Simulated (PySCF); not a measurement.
**C₄H₉OP: density, localisation and related maps**

Input file:

```
{"job": {"kind": "uv", "xc": "CAM-B3LYP", "basis": "def2-SVPD", "nstates": 5, "ntriplets": 2}, "charge": 0, "multiplicity": 1}
C     -1.841071    -0.142073    -0.128950
C     -0.405201    -0.015006    -0.434155
C      0.386863     1.203959     0.205728
P      1.797395     0.138929     0.278709
O      2.726141     0.239888     1.407590
C      0.588105    -1.171644     0.059091
H     -1.972908    -0.357601     0.949156
H     -2.251784     0.907457    -0.416023
H     -2.395565    -1.065272    -0.582246
H     -0.128741    -0.002564    -1.552062
H      0.330244     2.049337    -0.496040
H      0.032274     1.340892     1.218653
H      2.429104     0.383410    -1.018838
H      0.377066    -1.708690     0.994250
H      0.569702    -1.899169    -0.861938
```

Command:

```sh
OMP_NUM_THREADS=1 python probes_run.py task.json out
```

Geometry: GFN2-xTB, normal-mode sample at 600 K.

These are results of CAM-B3LYP/def2-SVPD, SCF density, gas phase in PySCF 2.14.0, not measurements.

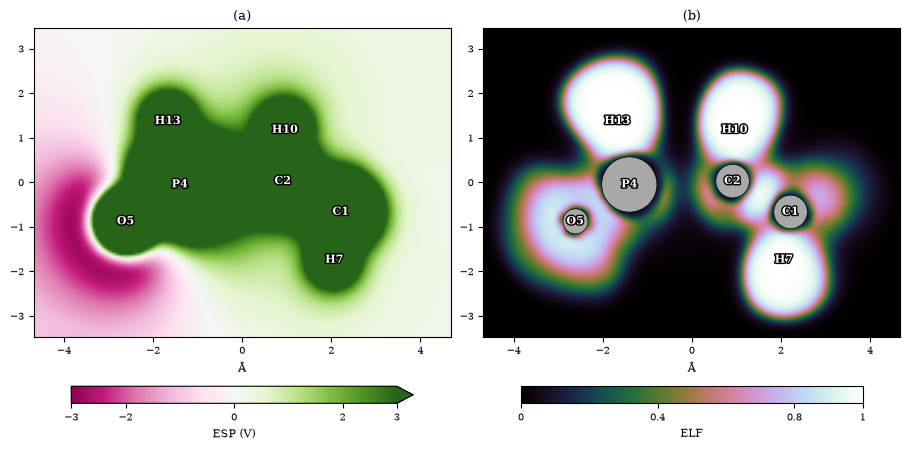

Figure 1. (a) electrostatic potential; (b) ELF on the plane of atoms C1, C2 and H10. Grey discs cover the atomic cores in the ELF map.

Interpret the plot.

The section cuts through C, P, O and H sites.
P–O (1.47 Å): the ELF peaks at about 0.85 between the atoms, as expected for a short, strongly polar bond.
C–C (1.47 Å): the ELF peaks at about 0.95 between the atoms; localised, covalent bonding.
C–H (1.11 Å): the ELF climbs to about 1 towards the hydrogen, as it does in any bond to H; a covalent bond by its length.
P–H (1.46 Å): the ELF climbs to about 1 towards the hydrogen.
The ELF also peaks beside O5, away from the bonds: lone-pair regions.
Outside the dense part of the molecule the potential is most negative (−2.8 V) near O5.

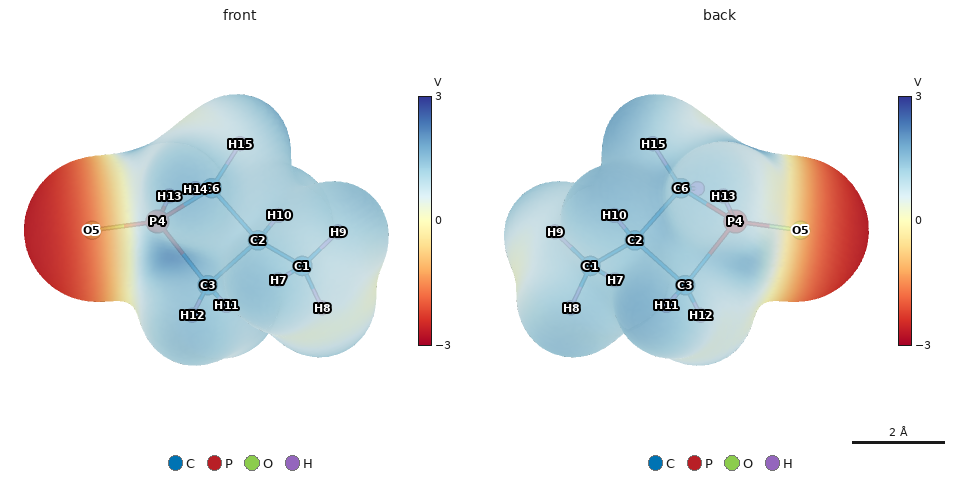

Figure 2. The electrostatic potential painted on the density surface at 0.004 e/bohr³, seen from the front and from behind; the colour scale runs from red (negative) to blue (positive).

Describe the electrostatic potential map.

The most negative region (about −2.6 V) lies over O5, the most positive (about +1.8 V) over C3, P4 and C6. O5 is the likeliest acceptor of a hydrogen bond.

Run time: the TDDFT CAM-B3LYP/def2-SVPD run behind this (15 atoms in its input) took 50 s (wall time) on one thread of Intel Xeon Platinum 8259CL, with a peak memory of 0.92 GiB. The host was shared with other jobs, which can slow a run.
